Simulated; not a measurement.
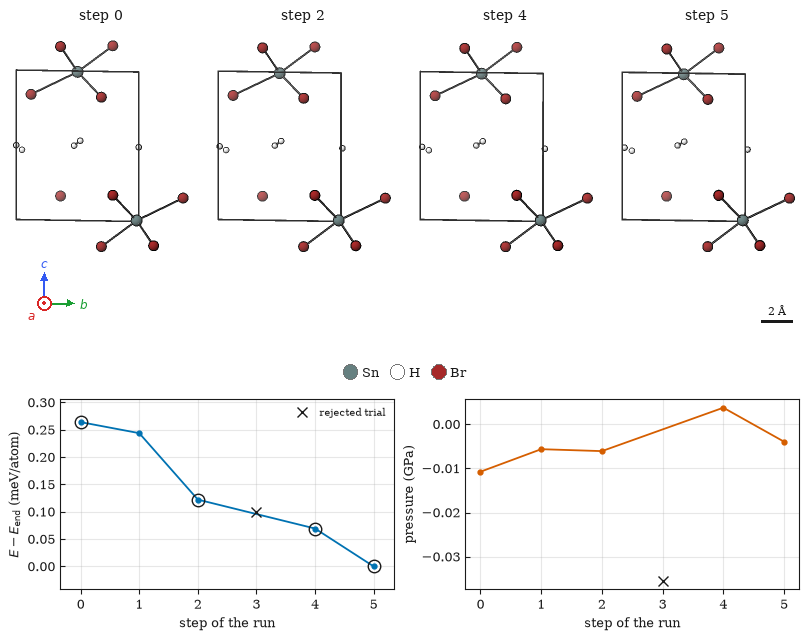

Frames of a relaxation of a crystal of SnH2Br2 (a generated structure, set up in P1), marked on the history of the run. Style: ball-and-stick. Shown: the cell of the calculation, along the a axis.

Level of theory: DFT PBE, scalar-relativistic, plane waves, PAW. Settings: plane-wave cutoff 420 eV; k-point mesh 6 × 4 × 4; occupations gaussian; smearing width 0.02 eV; no spin polarisation; cell and atoms relaxed; force threshold 0.01 eV/Å; at most 80 steps.

> Describe the path.

The run was cut off at its time limit before the relaxation converged, so the last structure is only a point on the way. After 4 accepted moves (5 points after the start) the energy has fallen by 0.3 meV per atom. The largest force component goes from 0.013 to 0.035 eV/Å. The pressure goes from −0.01 to 0.00 GPa. The line search rejected the trial step at point 3 of the run. The largest move relative to the cell is that of an H atom, 0.26 Å along [−1 2 0]. By element the largest moves are H 0.26 Å, Br 0.04 Å, Sn 0.02 Å. Cell: a 4.376 → 4.373 Å (−0.1 %), b 7.914 → 7.937 Å (+0.3 %), c 9.652 → 9.514 Å (−1.4 %), α 90.9° → 90.8°, β 91.3° → 91.7°. Volume −1.2 %. Among the contacts that change: Br–Sn 3.333 → 3.338 Å. The space group stays P1 (No. 1). From step 0 to 2: an H atom moves most (0.14 Å), volume −0.7 %, energy −0.1 meV per atom. From step 2 to 4: an H atom moves most (0.05 Å), volume −0.3 %, energy −0.1 meV per atom. From step 4 to 5: an H atom moves most (0.07 Å), volume −0.3 %, energy −0.1 meV per atom.

| step | E − E(0), meV/atom | largest force component, eV/Å | pressure, GPa | volume, Å³/atom | note |
| --- | --- | --- | --- | --- | --- |
| 0 | 0.00 | 0.0126 | -0.01 | 33.411 |  |
| 1 | -0.02 | 0.0042 | -0.01 | 33.388 |  |
| 2 | -0.14 | 0.0514 | -0.01 | 33.193 |  |
| 3 | -0.16 | 0.1645 | -0.04 | 33.031 | rejected |
| 4 | -0.19 | 0.0627 | 0.00 | 33.109 |  |
| 5 | -0.26 | 0.0352 | 0.00 | 33.005 |  |

Limits of the set-up: layers or molecules are held without a dispersion correction, so their spacing is unreliable.

Timing: the PBE cell relaxation behind this (10 atoms in its input) was stopped at its time limit after 8.8 min of wall time on one thread of Arm Neoverse V1, with a peak memory of 0.78 GiB. Launch command: `dft run input.yaml --threads 1 --pin off --max-ram 2560MiB --backend cpu --events-out ev --progress --plain --runs-dir out`. The host was shared with other jobs. The program was a development build.
